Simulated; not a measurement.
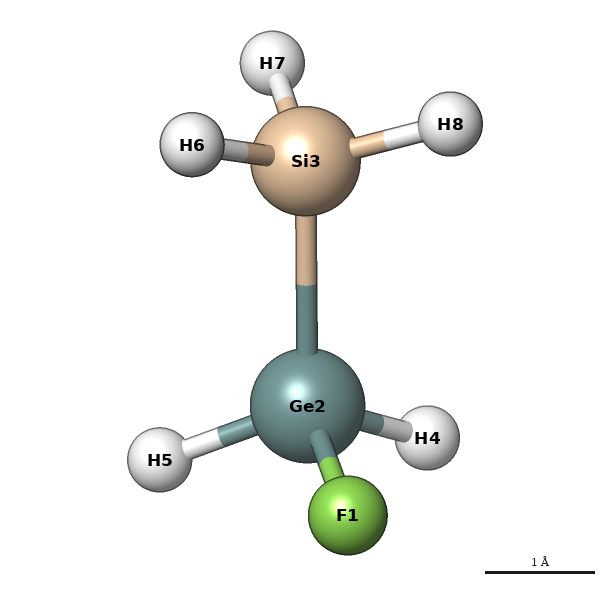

Numbered structure. The computed structure is the end point of a PBE0-D4/def2-TZVP optimisation. No frequency run is at hand to confirm it as a minimum.

List the bonds and their lengths.

```tsv
bond	length (Å)
F1–Ge2	1.751
Ge2–Si3	2.385
Ge2–H4	1.539
Ge2–H5	1.539
Si3–H6	1.484
Si3–H7	1.487
Si3–H8	1.484
```

The PBE0-D4/def2-TZVP relaxation behind this (8 atoms in its input) needed 16 s of wall time on 4 threads (processor not recorded). The program was a development build.
